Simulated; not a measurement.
# What other settings do to the phonons of CaI2 monolayer (1T), part 2 of 2

Aim: a phonon run on CaI2 monolayer (1T) at the usual settings, then tests of other inputs against it.

DFT LDA, scalar-relativistic, plane waves, PAW.

So far, highest frequency on the path or at a solved wavevector (cm⁻¹): step 3 (the dispersion) 235.

### Step 4. Test: Fermi-Dirac smearing 1 eV

The change under test: Fermi-Dirac smearing 1 eV. Smearing changes how the states near the Fermi level or the gap screen a displacement. Against the base run the input also has a 2×2×1 q mesh, no typed dielectric and Born tensors and a cap on SCF iterations.

Contents of input.yaml:

```yaml
crystal:
  lattice:
    - [4.3461199407, 0.0, 0.0]
    - [-2.1730599703, 3.7638502765, 0.0]
    - [0.0, 0.0, 30.4]
  atoms:
    - { symbol: Ca, position: [0.0, 0.0, 0.3289473684] }
    - { symbol: I, position: [0.3333333333, 0.6666666667, 0.3866146133] }
    - { symbol: I, position: [0.6666666667, 0.3333333333, 0.2712801236] }
  periodic: [true, true, false]
kpoints:
  mp_grid: { grid: [6, 6, 1] }
hamiltonian:
  xc: lda
scf:
  occupations: { method: fermi_dirac, width: 1.0 }
  max_iter: 60
output:
  eigenvalues: true
phonons:
  method: dfpt
  qmesh: [2, 2, 1]
  temperatures: { t_max: 1000, t_step: 50 }
  qpath:
    path:
      - [0.0, 0.0, 0.0]
      - [0.5, 0.0, 0.0]
      - [0.33333333, 0.33333333, 0.0]
      - [0.0, 0.0, 0.0]
    npoints: 10
```

Launch:

```bash
dft run input.yaml --threads 8 --pin off --max-ram 14336MiB --backend cpu --events-out ev --progress --plain --runs-dir out
```

Numbers of over 12 decimals in the logs are rounded to 6 here.

The log of the run:

```text
Warning: crystal.symmetry: narrowed to the stabiliser of the run's FFT grids — unitary ops 12 → 6. A phonons.method: dfpt run fills in the rows of the dynamical matrix that it does not solve by its symmetry operations, which is exact only for operations that map its FFT grids onto themselves: filled in by any other, the frequencies could depend on the order in which like atoms are typed, or, by more than the grids' own error, on where the crystal sits among the grids' points. Excluded: 6 operations. The run can therefore solve more perturbations, solve them on more k-points, or both, and cost more. [rest of the remark cut]
band count auto-derived: 89 (N_el = 44.0; filled up to band 22; 27 by the electrons, moments and atoms)
Engine: dft, aarch64-unknown-linux-gnu
Pseudopotentials: kind: paw
Pseudopotential: Ca, paw, valence charge 10, recommended cutoff 420 eV (normal), Ca.paw
Pseudopotential: I, paw, valence charge 17, recommended cutoff 420 eV (normal), I.paw
Functional definition: SPW92
  exchange = slater_x
  correlation = pw_c
Crystal: 3 atoms, lattice volume = 497.288 Å³
Basis set: ecut = 420 eV, 9779 PW (Γ), exchange–correlation on 60×60×432 points (8 copies of the dense FFT grid, shifted against one another)
Bands: 89, of which v1, the nominal top of the filled ones, is band 22 counted from 1 (21 counted from 0)
Symmetry: 12 space group operations
k-points: 7 of 36 (irreducible under 6 space group operations, time reversal used)
Non-local potential: Ca, projectors of the file, l = 0: 3, l = 1: 2, l = 2: 2
Non-local potential: I, projectors of the file, l = 0: 2, l = 1: 2, l = 2: 2, l = 3: 2
PAW form: soft (Blöchl's): semilocal exchange-correlation on the pseudo side does not see the compensation charge
PAW frozen core: Ca, regenerated for the run's functional, and the local potential with it (the file was generated under x = pbe(κ = 0.804, μ = 0.219515), c = pbe(β = 0.066725))
PAW frozen core: I, regenerated for the run's functional, and the local potential with it (the file was generated under x = pbe(κ = 0.804, μ = 0.219515), c = pbe(β = 0.066725))
PAW one-centre angular grid: Ca, 110 points (default); XC on 64 Gauss nodes
PAW one-centre angular grid: I, 590 points (default); XC on 64 Gauss nodes
Initial density: superposition of atomic densities (neutral atoms: chi_scale 0, normalization atom), corrected by the library's trained network
Initial wavefunctions: pseudopotential atomic-orbital guess
Functional: x = slater, c = lda
SCF iter   1: F=—  HF=-16490.303342 eV  |F-HF|=—  |Δ(HF+E_count)|=         —  Δρ=5.46e-3  dr2=4.62e-1  ethr=1.77e-3  ⟨swp⟩=16.6  Hψ=6593  notcnv=0
preconditioner: auto → LDOS  [insulator: Δε(μ)=3.523 eV  Ē_g=17.442 eV  σ=1.000 eV  W_gap=0.70  n_scr=58 (ndim 8)  ℏωp=6.7 eV  f_vac=0.758  D(μ)=1.05/eV (n_scr^D=4)  ε∞_Penn≈1.1  β→1.0]
SCF iter   2: F=—  HF=-16490.202733 eV  |F-HF|=—  |Δ(HF+E_count)|=   1.01e-1  Δρ=1.62e-3  dr2=4.09e-2  ethr=1.05e-3  ⟨swp⟩=1.0  Hψ=721  notcnv=0
SCF iter   3: F=—  HF=-16490.197472 eV  |F-HF|=—  |Δ(HF+E_count)|=   5.26e-3  Δρ=8.98e-4  dr2=1.06e-2  ethr=9.29e-5  ⟨swp⟩=3.0  Hψ=1028  notcnv=0
SCF iter   4: F=—  HF=-16490.194907 eV  |F-HF|=—  |Δ(HF+E_count)|=   2.56e-3  Δρ=2.81e-4  dr2=3.68e-4  ethr=2.40e-5  ⟨swp⟩=2.3  Hψ=897  notcnv=0
SCF iter   5: F=—  HF=-16490.194767 eV  |F-HF|=—  |Δ(HF+E_count)|=   1.40e-4  Δρ=3.94e-5  dr2=1.44e-5  ethr=8.37e-7  ⟨swp⟩=2.9  Hψ=1158  notcnv=0
SCF iter   6: F=—  HF=-16490.194771 eV  |F-HF|=—  |Δ(HF+E_count)|=   3.53e-6  Δρ=8.77e-6  dr2=9.54e-7  ethr=3.27e-8  ⟨swp⟩=2.0  Hψ=977  notcnv=0
SCF iter   7: F=—  HF=-16490.194906 eV  |F-HF|=—  |Δ(HF+E_count)|=   1.35e-4  Δρ=1.81e-6  dr2=2.42e-8  ethr=2.17e-9  ⟨swp⟩=2.6  Hψ=975  notcnv=0
SCF iter   8: F=—  HF=-16490.194906 eV  |F-HF|=—  |Δ(HF+E_count)|=   1.16e-8  Δρ=5.86e-7  dr2=8.44e-10  ethr=5.49e-11  ⟨swp⟩=3.1  Hψ=1007  notcnv=0
SCF iter   9: F=—  HF=-16490.194906 eV  |F-HF|=—  |Δ(HF+E_count)|=   2.97e-8  Δρ=8.61e-8  dr2=3.06e-11  ethr=1.92e-12  ⟨swp⟩=3.4  Hψ=1140  notcnv=0
SCF iter  10: F=-16490.194906 eV  HF=-16490.194906 eV  |F-HF|=7.64e-11  |Δ(HF+E_count)|=   3.98e-8  Δρ=1.81e-8  dr2=1.11e-12  ethr=1.00e-12  ⟨swp⟩=21.9  Hψ=4650  notcnv=0
Error: refused after 10 iterations: slab_electrons_in_vacuum = 2.38e-4 (threshold 1.00e-6); electrons that its smearing lays highest leave the slab for the vacuum on both its sides, from a quarter of the vector that does not repeat out to the cut: the least energy of a wave there at their k-point stands 7.1 eV under their level, and 2.38e-4 e/Å² of theirs stand a quarter out or further, so that the energy and levels can hang on that vector's length. Under a cutoff below the recommended one the basis itself can leave a density there or draw electrons out: first raise basis.ecutwfc. Narrow scf.occupations.width, or fill by another scf.occupations.method. [rest of the remark cut]
```

Run time: 3.6 s. Hardware: 8 threads of Arm Neoverse V2, shared host; peak memory 1.3 GiB.

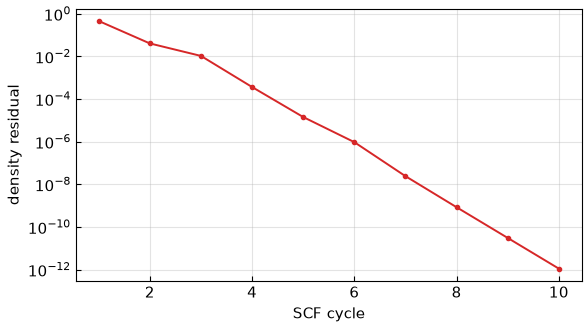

Residual by cycle in this run.

The run ended with an error.

After 10 cycles the residual stands at 1.1e-12.

The program's message: “refused after 10 iterations: slab_electrons_in_vacuum = 2.38e-4 (threshold 1.00e-6); electrons that its smearing lays highest leave the slab for the vacuum on both its sides, from a quarter of the vec …”

The fault put into the input: a smearing of electronvolts.

### Step 5. Test: symmetry off

The change under test: symmetry off. The result should not change, only the cost. Against the base run the input also has no typed dielectric and Born tensors and no q mesh.

Contents of input.yaml:

```yaml
crystal:
  lattice:
    - [4.3461199407, 0.0, 0.0]
    - [-2.1730599703, 3.7638502765, 0.0]
    - [0.0, 0.0, 30.4]
  atoms:
    - { symbol: Ca, position: [0.0, 0.0, 0.3289473684] }
    - { symbol: I, position: [0.3333333333, 0.6666666667, 0.3866146133] }
    - { symbol: I, position: [0.6666666667, 0.3333333333, 0.2712801236] }
  symmetry: { detect: false }
  periodic: [true, true, false]
kpoints:
  mp_grid: { grid: [6, 6, 1] }
hamiltonian:
  xc: lda
scf:
  occupations: { method: fixed }
output:
  eigenvalues: true
phonons:
  method: dfpt
```

The log of the run:

```text
[...]
Crystal: 3 atoms, lattice volume = 497.288 Å³
Basis set: ecut = 420 eV, 9779 PW (Γ), exchange–correlation on 60×60×432 points (8 copies of the dense FFT grid, shifted against one another)
Bands: 27, of which v1, the nominal top of the filled ones, is band 22 counted from 1 (21 counted from 0)
Symmetry: 1 space group operations
k-points: 20 of 36 (time reversal used)
[...]
SCF iter   1: F=—  HF=-16489.149516 eV  |F-HF|=—  |Δ(HF+E_count)|=         —  Δρ=2.06e-3  dr2=1.10e-2  ethr=1.77e-3  ⟨swp⟩=11.6  Hψ=3827  notcnv=0  defer=58
[...]
SCF iter  10: F=-16489.148485 eV  HF=-16489.148485 eV  |F-HF|=7.64e-11  |Δ(HF+E_count)|=  7.13e-10  Δρ=4.07e-8  dr2=6.37e-12  ethr=1.00e-12  ⟨swp⟩=33.2  Hψ=6485  notcnv=0
SCF 1 converged in 10 iterations: F = -16489.148485 eV  dr2 = 6.37e-12
[...]
SCF converged after 10 iterations
Free energy (F): -16489.148485 eV
[...]
Internal energy: -16489.148485 eV  (E = F + TS)
E sigma→0 (E₀):  -16489.148485 eV
Fermi energy:    -6.735801 eV
[...]
--- Band table (eV; the first three rows and the last of 20) ---
  k-point 0: bands = [... 18 lower, -7.4782, -7.2937, -6.7358, -6.7358, -2.3264, -2.2470, -2.2470, -1.8818, ... 1 higher]
  k-point 1: bands = [... 18 lower, -7.5085, -7.4662, -7.1039, -6.9391, -2.5679, -1.9365, -1.9250, -1.5079, ... 1 higher]
  k-point 2: bands = [... 18 lower, -8.0430, -7.5608, -7.3102, -7.2945, -3.0161, -1.5360, -1.3868, -1.0017, ... 1 higher]
  k-point 19: bands = [... 18 lower, -7.6900, -7.6890, -7.5581, -7.4802, -3.1920, -1.2550, -1.1039, -0.9735, ... 1 higher]
[...]
k mesh reduced under 1 symmetry operation, with k and −k counted as one. Each operation leaves every solved perturbation unchanged. A smaller set is not used because the run's symmetry group and k mesh have no further operation
  ASR residual: 1.069e-4 → 0.000e0 eV/Å²; symmetrization residual: 3.988e-5 eV/Å²
  ASR residual per site (eV/Å²): 1.07e-4 2.23e-5 2.06e-5
  Γ frequencies (cm⁻¹): 0.00 0.00 0.00 71.47 71.47 92.07 166.95 166.95 234.79
  non-analytic LO–TO correction: not included (Born effective charges unavailable; polar crystals: no LO–TO splitting at Γ)
```

Wall time 40 s (8 threads); peak memory 1.6 GiB; 4.9 min of CPU time.

This step gave:

| Item | Value |
| --- | --- |
| sum-rule residual before enforcement | 1.07e-4 eV/Å² |

Without the LO-TO term. Patterns of degenerate modes are one choice out of their space. Modes at Γ, with each element's share of the kinetic energy:

```csv
mode,frequency (cm⁻¹),symmetry,Ca %,I %
1,0.0,acoustic,14,86
2,0.0,acoustic,14,86
3,0.0,acoustic,14,86
4,71.5,Eg,0,100
5,71.5,Eg,0,100
6,92.1,A1g,0,100
7,166.9,Eu,86,14
8,166.9,Eu,86,14
9,234.8,A2u,86,14
```

With symmetry off the modes at Γ move by less than 0.1 cm⁻¹.

### Step 6. Test: Fermi-Dirac smearing 0.25 eV

The change under test: Fermi-Dirac smearing 0.25 eV. Smearing changes how the states near the Fermi level or the gap screen a displacement. Against the base run the input also has a 2×2×1 q mesh and no typed dielectric and Born tensors.

input.yaml, as its differences from that of step 5:

```diff
@@ -9,3 +9,2 @@
     - { symbol: I, position: [0.6666666667, 0.3333333333, 0.2712801236] }
-  symmetry: { detect: false }
   periodic: [true, true, false]
@@ -16,3 +15,3 @@
 scf:
-  occupations: { method: fixed }
+  occupations: { method: fermi_dirac, width: 0.25 }
 output:
@@ -21 +20,10 @@
   method: dfpt
+  qmesh: [2, 2, 1]
+  temperatures: { t_max: 1000, t_step: 50 }
+  qpath:
+    path:
+      - [0.0, 0.0, 0.0]
+      - [0.5, 0.0, 0.0]
+      - [0.33333333, 0.33333333, 0.0]
+      - [0.0, 0.0, 0.0]
+    npoints: 10
```

The log of the run:

```text
[...]
Crystal: 3 atoms, lattice volume = 497.288 Å³
Basis set: ecut = 420 eV, 9779 PW (Γ), exchange–correlation on 60×60×432 points (8 copies of the dense FFT grid, shifted against one another)
Bands: 33, of which v1, the nominal top of the filled ones, is band 22 counted from 1 (21 counted from 0)
Symmetry: 12 space group operations
k-points: 7 of 36 (irreducible under 6 space group operations, time reversal used)
[...]
SCF iter   1: F=—  HF=-16489.149541 eV  |F-HF|=—  |Δ(HF+E_count)|=         —  Δρ=2.06e-3  dr2=1.25e-2  ethr=1.77e-3  ⟨swp⟩=18.7  Hψ=2210  notcnv=0
[...]
SCF iter  10: F=-16489.148715 eV  HF=-16489.148715 eV  |F-HF|=5.82e-11  |Δ(HF+E_count)|=  7.28e-12  Δρ=5.06e-9  dr2=1.30e-13  ethr=1.00e-12  ⟨swp⟩=15.6  Hψ=1373  notcnv=0
SCF 1 converged in 10 iterations: F = -16489.148715 eV  dr2 = 1.30e-13
[...]
SCF converged after 10 iterations
Free energy (F): -16489.148715 eV
[...]
Internal energy: -16489.146535 eV  (E = F + TS)
E sigma→0 (E₀):  -16489.147625 eV
Entropy (-TS):   -0.002181 eV (-0.727 meV/atom)
Fermi energy:    -4.923705 eV
[...]
--- Band table (eV; the first three rows and the last of 7) ---
  k-point 0: bands = [... 18 lower, -7.4781, -7.2937, -6.7358, -6.7358, -2.3260, -2.2465, -2.2465, -1.8816 (-1.8816°), ... 7 higher]
  k-point 1: bands = [... 18 lower, -7.5085, -7.4662, -7.1040, -6.9391, -2.5674, -1.9360, -1.9246, -1.5076 (-1.5076°), ... 7 higher]
  k-point 2: bands = [... 18 lower, -8.0430, -7.5608, -7.3102, -7.2945, -3.0158, -1.5355, -1.3862, -1.0013, ... 7 higher]
  k-point 6: bands = [... 18 lower, -8.6311, -8.0226, -7.6452, -7.6452, -1.9163, -1.7327, -1.7327, -0.6895, ... 7 higher]
  ° read free of the cell's end (the report's vacuum.weakly_bound_levels)
[...]
ASR residual: 9.449e-6 → 0.000e0 eV/Å²; symmetrization residual: 2.361e-6 eV/Å²
[...]
ASR residual per site (eV/Å²): 3.44e-6 9.45e-6 6.27e-6
  Γ frequencies (cm⁻¹): 0.00 0.00 0.00 71.47 71.47 92.05 166.97 166.97 234.60
--- Phonons (arbitrary-q DFPT): 2 irreducible q on the 2×2×1 mesh ---
[...]
interpolated dispersion: 31 rows × 9 modes
[...]
```

Run time: 51 s. Hardware: 8 threads; peak memory 1.7 GiB; 6.1 min of CPU time.

Numbers from this step:

* sum-rule residual before enforcement: 9.45e-6 eV/Å²
* lowest frequency on the path: -1.904 cm⁻¹
* highest frequency on the path or at a solved wavevector: 234.6 cm⁻¹
* highest optical mode at the zone centre (no LO-TO term): 234.6 cm⁻¹
* lowest mode on the q mesh (acoustic modes at Γ apart): 36.52 cm⁻¹

Frequencies (cm⁻¹) solved at each irreducible wavevector; negative means imaginary. Frequencies by wavevector, by row:

```csv
q in reciprocal lattice units,star,mode 1,mode 2,mode 3,mode 4,mode 5,mode 6,mode 7,mode 8,mode 9
0 0 0,1,0,0,0,71.5,71.5,92,167,167,234.6
0 -0.5 0,3,36.5,44.5,67.4,70.6,79.6,91.3,167.3,169.1,223.2
```

Without the LO-TO term. Patterns of degenerate modes are one choice out of their space. Modes at Γ, with each element's share of the kinetic energy:

```csv
mode,frequency (cm⁻¹),symmetry,Ca %,I %
1,0.0,acoustic,14,86
2,0.0,acoustic,14,86
3,0.0,acoustic,14,86
4,71.5,Eg,0,100
5,71.5,Eg,0,100
6,92.0,A1g,0,100
7,167.0,Eu,86,14
8,167.0,Eu,86,14
9,234.6,A2u,86,14
```

With Fermi-Dirac smearing 0.25 eV the modes at Γ move by up to 0.2 cm⁻¹. The gap is many times the width, so the smearing changes the occupations by next to nothing.

### Step 7. Results

- highest optical mode at the zone centre (no LO-TO term), base: 235 cm⁻¹
- lowest optical zone-centre mode, base: 71.5 cm⁻¹
- highest optical mode at the zone centre (no LO-TO term), symmetry off: 235 cm⁻¹
- lowest optical zone-centre mode, symmetry off: 71.5 cm⁻¹
- highest optical mode at the zone centre (no LO-TO term), Fermi-Dirac smearing 0.25 eV: 235 cm⁻¹
- lowest optical zone-centre mode, Fermi-Dirac smearing 0.25 eV: 71.5 cm⁻¹

In words: With Fermi-Dirac smearing 1 eV the run ended with an error: a smearing of electronvolts. With symmetry off the modes at Γ move by less than 0.1 cm⁻¹. With Fermi-Dirac smearing 0.25 eV the modes at Γ move by up to 0.2 cm⁻¹. The gap is many times the width, so the smearing changes the occupations by next to nothing. In a sheet or slab the interpolated bending branch near Γ is rough, since the rotational sum rule isn't imposed. Dielectric tensors refer to the cell with its vacuum. Spin-orbit coupling is left out, which can matter for the heavy elements here. The starting cell was built on a prototype and not taken from a measurement. These are harmonic frequencies at zero temperature: anharmonic shifts, linewidths and thermal expansion are left out.

[Logs are printed without paths, hosts, clocks, repeated set-up lines and the standing remarks that a program may print on its own settings, such as how far it seeks lower states.]

[Hosts, paths, dates, database ids (printed as entryN), source tags and the programs' standing remarks are cut or masked in the printed files.]
